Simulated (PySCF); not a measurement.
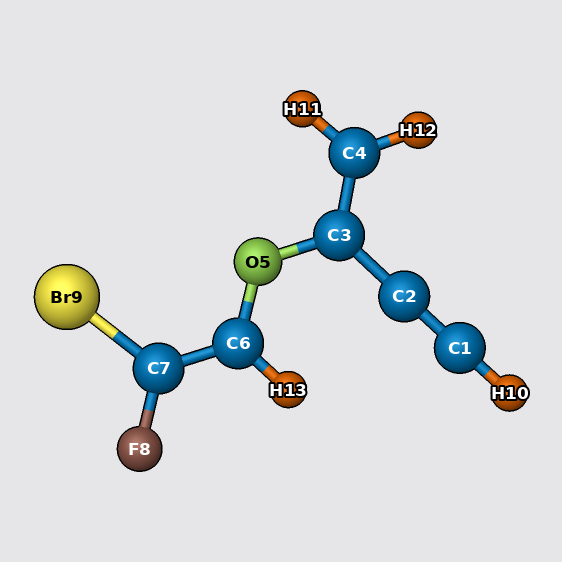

Every bond is drawn as one stick. The geometry was computed by an optimisation with PBE0-D3(BJ)/def2-SVP. No frequency run is at hand to confirm it as a minimum. Level of theory: PBE0/pcSseg-1 in tetrahydrofuran (IEF-PCM) (PySCF 2.14.0).

Question. Which bond has the highest Mayer bond order?

Answer. C1–C2, 2.40, at a length of 1.213 Å.

List the Mayer bond orders of C1–C2, C1–H10, C2–C3, C3–C4, C3–O5, C4–H11, C4–H12, O5–C6, C6–C7, C6–H13, C7–F8, C7–Br9.

```json
{"bond": "C1–C2", "Mayer order": "2.40", "length (Å)": "1.213"}
{"bond": "C1–H10", "Mayer order": "1.13", "length (Å)": "1.075"}
{"bond": "C2–C3", "Mayer order": "0.98", "length (Å)": "1.431"}
{"bond": "C3–C4", "Mayer order": "1.88", "length (Å)": "1.341"}
{"bond": "C3–O5", "Mayer order": "0.95", "length (Å)": "1.365"}
{"bond": "C4–H11", "Mayer order": "0.93", "length (Å)": "1.091"}
{"bond": "C4–H12", "Mayer order": "0.94", "length (Å)": "1.089"}
{"bond": "O5–C6", "Mayer order": "0.98", "length (Å)": "1.347"}
{"bond": "C6–C7", "Mayer order": "1.70", "length (Å)": "1.335"}
{"bond": "C6–H13", "Mayer order": "0.90", "length (Å)": "1.093"}
{"bond": "C7–F8", "Mayer order": "0.95", "length (Å)": "1.324"}
{"bond": "C7–Br9", "Mayer order": "1.08", "length (Å)": "1.863"}
```

Run time: the PBE0/pcSseg-1 NMR shielding run behind this (13 atoms in its input) needed 65 s of wall time on one thread of AMD EPYC 7R43, with a peak memory of 0.93 GiB. The host was shared with other jobs, which can slow a run.
